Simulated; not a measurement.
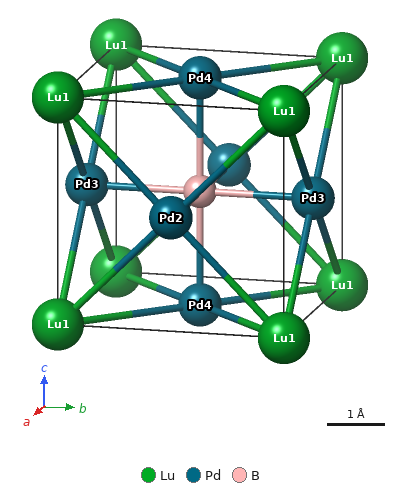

Fig. 1: The starting structure (ball-and-stick view of the cell of the calculation, seen slightly off an axis; atoms are numbered from 1 in the order of the input). An atom can appear more than once, as a periodic image.

## Run report: LuPd₃B, geometry relaxation (part 1 of 2)

The run: geometry relaxation of LuPd₃B (Pm-3m, 5 atoms in the cell). Method and program: DFT PBEsol, scalar-relativistic, plane waves, PAW, no spin polarisation.

The structure was built on a prototype by a generator; it need not be a known phase. Figures and captions count atoms from 1; the log counts them from 0 in places.

Output
```
Engine: dft, aarch64-unknown-linux-gnu
Pseudopotentials: kind: paw
Pseudopotential: Lu, paw, valence charge 25, recommended cutoff 420 eV (normal), Lu.paw
Pseudopotential: Pd, paw, valence charge 18, recommended cutoff 420 eV (normal), Pd.paw
Pseudopotential: B, paw, valence charge 3, recommended cutoff 420 eV (normal), B.paw
Functional definition: PBEsol
  exchange = pbesol_x
  correlation = pbesol_c
Crystal: 5 atoms, lattice volume = 69.102 Å³
Basis set: ecut = 420 eV, 1357 PW (Γ), exchange–correlation on 60×60×60 points (8 copies of the dense FFT grid, shifted against one another)
Bands: 50, of which v1, the nominal top of the filled ones, is band 41 counted from 1 (40 counted from 0)
Symmetry: 48 space group operations
Space group: Pm-3m (ITA 221), of the structure as read, at distance tolerance 4.1e-5 Å
k-points: 20 of 216
Non-local potential: Lu, projectors of the file, l = 0: 3, l = 1: 2, l = 2: 2, l = 3: 3
Non-local potential: Pd, projectors of the file, l = 0: 2, l = 1: 2, l = 2: 2, l = 3: 1
Non-local potential: B, projectors of the file, l = 0: 2, l = 1: 2, l = 2: 1
PAW form: soft (Blöchl's): semilocal exchange-correlation on the pseudo side does not see the compensation charge
PAW frozen core: Lu, regenerated for the run's functional, and the local potential with it (the file was generated under x = pbe(κ = 0.804, μ = 0.2195149727645171), c = pbe(β = 0.06672455060314922))
PAW frozen core: Pd, regenerated for the run's functional, and the local potential with it (the file was generated under x = pbe(κ = 0.804, μ = 0.2195149727645171), c = pbe(β = 0.06672455060314922))
PAW frozen core: B, regenerated for the run's functional, and the local potential with it (the file was generated under x = pbe(κ = 0.804, μ = 0.2195149727645171), c = pbe(β = 0.06672455060314922))
PAW one-centre angular grid: Lu, 590 points (default); XC on 64 Gauss nodes
PAW one-centre angular grid: Pd, 590 points (default); XC on 64 Gauss nodes
PAW one-centre angular grid: B, 110 points (default); XC on 64 Gauss nodes
Initial density: superposition of atomic densities (neutral atoms: chi_scale 0, normalization atom), corrected by the library's trained network
Initial wavefunctions: pseudopotential atomic-orbital guess
Functional: x = pbesol(κ = 0.804, μ = 0.12345679012345678), c = pbesol(β = 0.046)
SCF iter   1: F=—  HF=-35486.985957 eV  |F-HF|=—  |Δ(HF+E_count)|=         —  Δρ=1.15e-2  dr2=1.03e-1  ethr=1.77e-3  ⟨swp⟩=6.7  Hψ=4168  notcnv=0  defer=3
preconditioner: auto → Kerker (q_TF=auto, 2.807 Å⁻¹)  [metal: Δε(μ)=0.071 eV  Ē_g=10.851 eV  σ=0.100 eV  W_gap=0.38  n_scr=26 (ndim 8)  ℏωp=33.4 eV  f_vac=0.000  D(μ)=2.95/eV (n_scr^D=26)]
SCF iter   2: F=—  HF=-35486.961504 eV  |F-HF|=—  |Δ(HF+E_count)|=   2.45e-2  Δρ=4.57e-3  dr2=1.81e-2  ethr=1.26e-4  ⟨swp⟩=2.1  Hψ=1926  notcnv=0  defer=16
SCF iter   3: F=—  HF=-35486.958928 eV  |F-HF|=—  |Δ(HF+E_count)|=   2.58e-3  Δρ=1.18e-3  dr2=5.35e-4  ethr=2.21e-5  ⟨swp⟩=2.0  Hψ=1430  notcnv=0  defer=16
SCF iter   4: F=—  HF=-35486.958360 eV  |F-HF|=—  |Δ(HF+E_count)|=   5.69e-4  Δρ=7.91e-4  dr2=3.58e-4  ethr=6.53e-7  ⟨swp⟩=3.0  Hψ=2185  notcnv=0  defer=16
SCF iter   5: F=—  HF=-35486.958260 eV  |F-HF|=—  |Δ(HF+E_count)|=   9.95e-5  Δρ=2.47e-4  dr2=8.74e-5  ethr=4.36e-7  ⟨swp⟩=2.1  Hψ=1861  notcnv=0  defer=34
SCF iter   6: F=—  HF=-35486.958275 eV  |F-HF|=—  |Δ(HF+E_count)|=   1.55e-5  Δρ=9.86e-5  dr2=8.06e-6  ethr=1.07e-7  ⟨swp⟩=2.1  Hψ=1666  notcnv=0  defer=34
SCF iter   7: F=—  HF=-35486.958273 eV  |F-HF|=—  |Δ(HF+E_count)|=   2.85e-6  Δρ=2.61e-5  dr2=5.78e-7  ethr=9.83e-9  ⟨swp⟩=2.0  Hψ=1742  notcnv=0  defer=34
SCF iter   8: F=-35486.958272 eV  HF=-35486.958272 eV  |F-HF|=1.22e-8  |Δ(HF+E_count)|=   1.67e-7  Δρ=5.23e-6  dr2=1.13e-8  ethr=1.22e-10  ⟨swp⟩=11.8  Hψ=6364  notcnv=0
SCF 1 converged in 8 iterations: F = -35486.958272 eV  dr2 = 1.13e-8
  greatest PAW one-centre occupation: 0.999 electrons in one spin orbital (limit 2), on the Pd atom at site 1 (counted from 0), in its partial waves of l = 0
relax step   1: F+E_penalty+E_count = -35486.95827247 eV  Δ(F+E_penalty+E_count) = +0.000e0 eV  max|allowed force component| = 1.982e-28 eV/Å  Δτ_max = 0.0000 Å  P = +18.240 GPa  Ω = 69.102 Å³  (8 SCF iters, dr2 threshold 1.00e-7 eV, accepted)
Crystal: 5 atoms, lattice volume = 77.434 Å³
Basis set: ecut = 420 eV, 1503 PW (Γ), exchange–correlation on 60×60×60 points (8 copies of the dense FFT grid, shifted against one another)
Initial density: handed on by an earlier stage of this run
Initial wavefunctions: those handed on with the density
iter 1 solved again at ethr=1.63e-3 eV; its pass at ethr=3.10e-3 eV (dr2=1.34e0 eV) is discarded
SCF iter   1: F=—  HF=-35487.585238 eV  |F-HF|=—  |Δ(HF+E_count)|=         —  Δρ=3.17e-2  dr2=1.34e0  ethr=1.63e-3  ⟨swp⟩=1.9  Hψ=6468  notcnv=0
preconditioner: auto → Kerker (q_TF=auto, 2.754 Å⁻¹)  [metal: Δε(μ)=0.039 eV  Ē_g=10.316 eV  σ=0.100 eV  W_gap=0.21  n_scr=26 (ndim 8)  ℏωp=31.6 eV  f_vac=0.000  D(μ)=2.43/eV (n_scr^D=18)]
SCF iter   2: F=—  HF=-35487.306489 eV  |F-HF|=—  |Δ(HF+E_count)|=   2.79e-1  Δρ=1.13e-2  dr2=1.48e-1  ethr=1.63e-3  ⟨swp⟩=3.2  Hψ=1852  notcnv=0
SCF iter   3: F=—  HF=-35487.278155 eV  |F-HF|=—  |Δ(HF+E_count)|=   2.83e-2  Δρ=6.54e-3  dr2=4.79e-2  ethr=1.80e-4  ⟨swp⟩=2.5  Hψ=1834  notcnv=0  defer=9
SCF iter   4: F=—  HF=-35487.269585 eV  |F-HF|=—  |Δ(HF+E_count)|=   8.57e-3  Δρ=3.35e-3  dr2=6.61e-3  ethr=5.85e-5  ⟨swp⟩=3.1  Hψ=2389  notcnv=0  defer=10
SCF iter   5: F=—  HF=-35487.264166 eV  |F-HF|=—  |Δ(HF+E_count)|=   5.42e-3  Δρ=1.46e-3  dr2=2.03e-3  ethr=8.06e-6  ⟨swp⟩=3.0  Hψ=2285  notcnv=0  defer=56
SCF iter   6: F=—  HF=-35487.263729 eV  |F-HF|=—  |Δ(HF+E_count)|=   4.37e-4  Δρ=1.16e-3  dr2=9.97e-4  ethr=2.48e-6  ⟨swp⟩=3.0  Hψ=2315  notcnv=0  defer=56
SCF iter   7: F=—  HF=-35487.263482 eV  |F-HF|=—  |Δ(HF+E_count)|=   2.47e-4  Δρ=1.16e-4  dr2=2.38e-5  ethr=1.22e-6  ⟨swp⟩=2.4  Hψ=1697  notcnv=0  defer=56
SCF iter   8: F=—  HF=-35487.263518 eV  |F-HF|=—  |Δ(HF+E_count)|=   3.60e-5  Δρ=4.05e-5  dr2=2.41e-6  ethr=2.91e-8  ⟨swp⟩=3.0  Hψ=2255  notcnv=0  defer=56
SCF iter   9: F=-35487.263517 eV  HF=-35487.263517 eV  |F-HF|=1.46e-7  |Δ(HF+E_count)|=   9.41e-7  Δρ=1.54e-5  dr2=1.48e-7  ethr=6.10e-10  ⟨swp⟩=13.9  Hψ=6508  notcnv=0
SCF 2 converged in 9 iterations: F = -35487.263517 eV  dr2 = 1.48e-7
  greatest PAW one-centre occupation: 0.999 electrons in one spin orbital (limit 2), on the Pd atom at site 3 (counted from 0), in its partial waves of l = 0
relax step   2: F+E_penalty+E_count = -35487.26351671 eV  Δ(F+E_penalty+E_count) = -3.052e-1 eV  max|allowed force component| = 8.877e-29 eV/Å  Δτ_max = 0.0000 Å  P = -4.027 GPa  Ω = 77.434 Å³  energy of the carried Pulay correction = -5.027e-3 eV  (9 SCF iters, dr2 threshold 5.00e-7 eV, accepted)
Crystal: 5 atoms, lattice volume = 75.782 Å³
iter 1 solved again at ethr=6.84e-5 eV; its pass at ethr=3.10e-3 eV (dr2=5.61e-2 eV) is discarded
SCF iter   1: F=—  HF=-35487.299708 eV  |F-HF|=—  |Δ(HF+E_count)|=         —  Δρ=6.31e-3  dr2=5.14e-2  ethr=6.84e-5  ⟨swp⟩=3.2  Hψ=5665  notcnv=0
preconditioner: auto → Kerker (q_TF=auto, 2.764 Å⁻¹)  [metal: Δε(μ)=0.034 eV  Ē_g=10.383 eV  σ=0.100 eV  W_gap=0.19  n_scr=26 (ndim 8)  ℏωp=31.9 eV  f_vac=0.000  D(μ)=3.04/eV (n_scr^D=26)]
SCF iter   2: F=—  HF=-35487.291947 eV  |F-HF|=—  |Δ(HF+E_count)|=   7.76e-3  Δρ=3.62e-3  dr2=1.87e-2  ethr=6.27e-5  ⟨swp⟩=1.0  Hψ=1000  notcnv=0
SCF iter   3: F=—  HF=-35487.289848 eV  |F-HF|=—  |Δ(HF+E_count)|=   2.10e-3  Δρ=1.86e-3  dr2=2.23e-3  ethr=2.28e-5  ⟨swp⟩=2.4  Hψ=1535  notcnv=0
SCF iter   4: F=—  HF=-35487.289019 eV  |F-HF|=—  |Δ(HF+E_count)|=   8.29e-4  Δρ=9.02e-4  dr2=5.09e-4  ethr=2.71e-6  ⟨swp⟩=3.0  Hψ=2134  notcnv=0
SCF iter   5: F=—  HF=-35487.289016 eV  |F-HF|=—  |Δ(HF+E_count)|=   3.32e-6  Δρ=1.08e-3  dr2=1.04e-3  ethr=6.21e-7  ⟨swp⟩=3.0  Hψ=2655  notcnv=0
SCF iter   6: F=—  HF=-35487.288808 eV  |F-HF|=—  |Δ(HF+E_count)|=   2.07e-4  Δρ=2.21e-4  dr2=6.28e-5  ethr=6.21e-7  ⟨swp⟩=2.2  Hψ=1521  notcnv=0
SCF iter   7: F=—  HF=-35487.288835 eV  |F-HF|=—  |Δ(HF+E_count)|=   2.64e-5  Δρ=1.04e-4  dr2=6.32e-6  ethr=7.66e-8  ⟨swp⟩=3.4  Hψ=2127  notcnv=0
SCF iter   8: F=—  HF=-35487.288833 eV  |F-HF|=—  |Δ(HF+E_count)|=   1.78e-6  Δρ=4.28e-5  dr2=1.16e-6  ethr=7.71e-9  ⟨swp⟩=3.0  Hψ=2054  notcnv=0
SCF iter   9: F=-35487.288832 eV  HF=-35487.288833 eV  |F-HF|=4.92e-8  |Δ(HF+E_count)|=   4.01e-7  Δρ=8.65e-6  dr2=4.61e-8  ethr=6.10e-10  ⟨swp⟩=11.4  Hψ=6197  notcnv=0
SCF 3 converged in 9 iterations: F = -35487.288832 eV  dr2 = 4.61e-8
relax step   3: F+E_penalty+E_count = -35487.28883250 eV  Δ(F+E_penalty+E_count) = -2.532e-2 eV  max|allowed force component| = 6.542e-29 eV/Å  Δτ_max = 0.0000 Å  P = -0.629 GPa  Ω = 75.782 Å³  energy of the carried Pulay correction = -4.076e-3 eV  (9 SCF iters, dr2 threshold 5.00e-7 eV, accepted)
Crystal: 5 atoms, lattice volume = 75.502 Å³
Basis set: ecut = 420 eV, 1419 PW (Γ), exchange–correlation on 60×60×60 points (8 copies of the dense FFT grid, shifted against one another)
iter 1 solved again at ethr=1.55e-6 eV; its pass at ethr=3.10e-3 eV (dr2=1.27e-3 eV) is discarded
SCF iter   1: F=—  HF=-35487.289828 eV  |F-HF|=—  |Δ(HF+E_count)|=         —  Δρ=1.06e-3  dr2=1.46e-3  ethr=1.55e-6  ⟨swp⟩=2.9  Hψ=4745  notcnv=0
preconditioner: auto → Kerker (q_TF=auto, 2.766 Å⁻¹)  [metal: Δε(μ)=0.045 eV  Ē_g=10.417 eV  σ=0.100 eV  W_gap=0.24  n_scr=26 (ndim 8)  ℏωp=32.0 eV  f_vac=0.000  D(μ)=2.94/eV (n_scr^D=26)]
SCF iter   2: F=—  HF=-35487.289613 eV  |F-HF|=—  |Δ(HF+E_count)|=   2.16e-4  Δρ=5.92e-4  dr2=5.05e-4  ethr=1.55e-6  ⟨swp⟩=1.1  Hψ=1038  notcnv=0
SCF iter   3: F=—  HF=-35487.289576 eV  |F-HF|=—  |Δ(HF+E_count)|=   3.64e-5  Δρ=2.90e-4  dr2=6.52e-5  ethr=6.15e-7  ⟨swp⟩=3.5  Hψ=2269  notcnv=0
SCF iter   4: F=—  HF=-35487.289564 eV  |F-HF|=—  |Δ(HF+E_count)|=   1.26e-5  Δρ=1.84e-4  dr2=2.36e-5  ethr=7.95e-8  ⟨swp⟩=3.0  Hψ=2162  notcnv=0
SCF iter   5: F=—  HF=-35487.289563 eV  |F-HF|=—  |Δ(HF+E_count)|=   6.34e-7  Δρ=1.82e-4  dr2=2.71e-5  ethr=2.87e-8  ⟨swp⟩=2.8  Hψ=2152  notcnv=0
SCF iter   6: F=—  HF=-35487.289557 eV  |F-HF|=—  |Δ(HF+E_count)|=   5.87e-6  Δρ=1.86e-5  dr2=5.07e-7  ethr=6.10e-10  ⟨swp⟩=8.8  Hψ=7665  notcnv=0
SCF iter   7: F=-35487.289557 eV  HF=-35487.289557 eV  |F-HF|=2.94e-8  |Δ(HF+E_count)|=   1.51e-7  Δρ=5.75e-6  dr2=3.81e-8  ethr=6.10e-10  ⟨swp⟩=6.2  Hψ=4165  notcnv=0
SCF 4 converged in 7 iterations: F = -35487.289557 eV  dr2 = 3.81e-8
  greatest PAW one-centre occupation: 0.999 electrons in one spin orbital (limit 2), on the Pd atom at site 2 (counted from 0), in its partial waves of l = 0
relax step   4: F+E_penalty+E_count = -35487.28955685 eV  Δ(F+E_penalty+E_count) = -7.244e-4 eV  max|allowed force component| = 6.127e-30 eV/Å  Δτ_max = 0.0000 Å  P = -0.011 GPa  Ω = 75.502 Å³  energy of the carried Pulay correction = -3.913e-3 eV  (7 SCF iters, dr2 threshold 5.00e-7 eV, accepted)
Initial wavefunctions: pseudopotential atomic-orbital guess (no wavefunctions were taken with the density)
iter 1 solved again at ethr=2.07e-8 eV; its pass at ethr=3.10e-3 eV (dr2=1.70e-5 eV) is discarded
SCF iter   1: F=—  HF=-35487.293901 eV  |F-HF|=—  |Δ(HF+E_count)|=         —  Δρ=3.74e-4  dr2=4.31e-6  ethr=2.07e-8  ⟨swp⟩=5.2  Hψ=8629  notcnv=0
preconditioner: auto → Kerker (q_TF=auto, 2.766 Å⁻¹)  [metal: Δε(μ)=0.053 eV  Ē_g=10.417 eV  σ=0.100 eV  W_gap=0.28  n_scr=26 (ndim 8)  ℏωp=32.0 eV  f_vac=0.000  D(μ)=2.92/eV (n_scr^D=26)]
SCF iter   2: F=—  HF=-35487.293995 eV  |F-HF|=—  |Δ(HF+E_count)|=   9.44e-5  Δρ=1.98e-4  dr2=2.68e-6  ethr=5.25e-9  ⟨swp⟩=3.0  Hψ=1722  notcnv=0
SCF iter   3: F=—  HF=-35487.294004 eV  |F-HF|=—  |Δ(HF+E_count)|=   8.09e-6  Δρ=1.22e-4  dr2=6.08e-7  ethr=3.27e-9  ⟨swp⟩=2.6  Hψ=1676  notcnv=0
SCF iter   4: F=—  HF=-35487.294009 eV  |F-HF|=—  |Δ(HF+E_count)|=   4.99e-6  Δρ=4.44e-5  dr2=9.35e-8  ethr=7.41e-10  ⟨swp⟩=2.0  Hψ=1677  notcnv=0
SCF iter   5: F=—  HF=-35487.294009 eV  |F-HF|=—  |Δ(HF+E_count)|=   7.18e-7  Δρ=1.03e-5  dr2=5.24e-9  ethr=1.14e-10  ⟨swp⟩=2.2  Hψ=1723  notcnv=0
SCF iter   6: F=-35487.294009 eV  HF=-35487.294009 eV  |F-HF|=8.15e-10  |Δ(HF+E_count)|=   3.98e-8  Δρ=1.64e-6  dr2=2.73e-10  ethr=6.10e-12  ⟨swp⟩=7.2  Hψ=5250  notcnv=0
SCF 5 converged in 6 iterations: F = -35487.294009 eV  dr2 = 2.73e-10
relax step   5: F+E_penalty+E_count = -35487.29400932 eV  Δ(F+E_penalty+E_count) = -4.452e-3 eV  max|allowed force component| = 1.615e-29 eV/Å  Δτ_max = 0.0000 Å  P = +0.028 GPa  Ω = 75.502 Å³  stress off target by 2.79e-2 GPa  SCF on the basis re-selected at this cell (its energy is not comparable with the rows above)  (6 SCF iters)
```

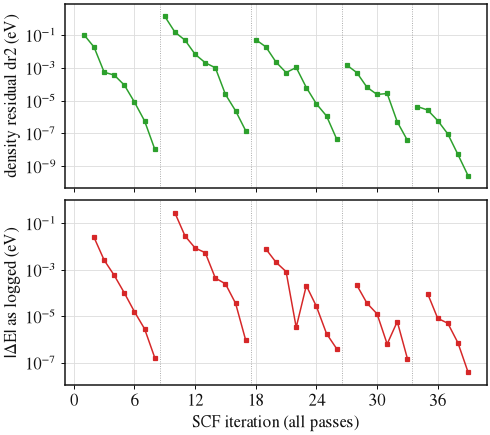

Fig. 2: Convergence of the self-consistent field: density residual dr2 and size of the energy change against the SCF iteration. The dotted lines part the SCF passes of the relaxation: geometry steps, rejected trials and re-solves on a re-selected basis. The 5 passes take 6 to 9 iterations each, 39 in all.

Run time: the PBEsol cell relaxation behind this (5 atoms in its input) took 5 s on 8 threads of Arm Neoverse V1, with a peak memory of 0.53 GiB. Command: `dft run input.yaml --threads 8 --pin off --max-ram 14336MiB --backend cpu --events-out ev --progress --plain --runs-dir out`. The host was shared, so the time is rough. The program was a development build.
